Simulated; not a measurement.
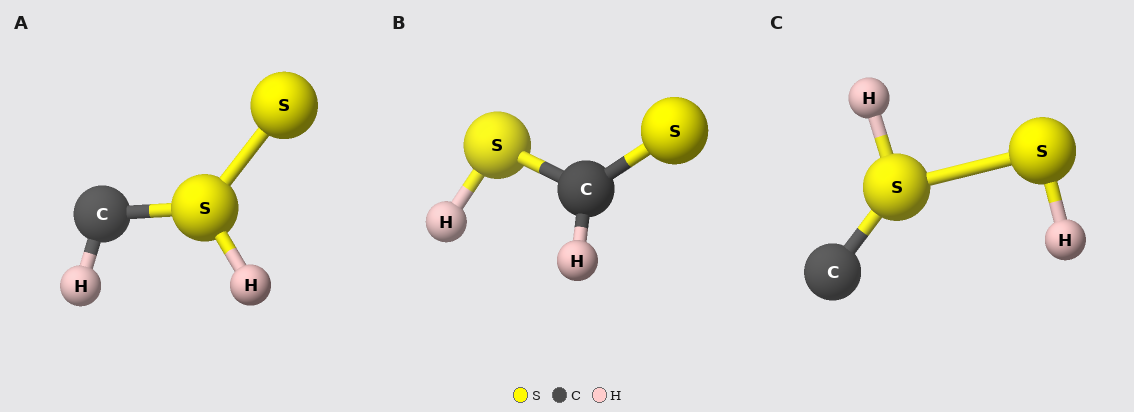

3 stationary structures of one formula. Geometries: PBE0-D4/def2-TZVP. Electronic energies: RHF-CCSD(T) (frozen core)/def2-TZVPP, without zero-point energy. No frequency run is at hand to confirm each as a minimum.

Question: Which structure is the most stable?

Answer: B is lowest (Cs); A lies 3.659 eV above it (Cs), C lies 4.843 eV above it (Cs).

Cost: 3 timed runs behind this (CCSD(T)/def2-TZVPP; inputs of 5 atoms) needed 11 to 15 s of wall time each, on 2 threads of Arm Neoverse V2. The hosts were shared, so the times are rough. The program was a development build.
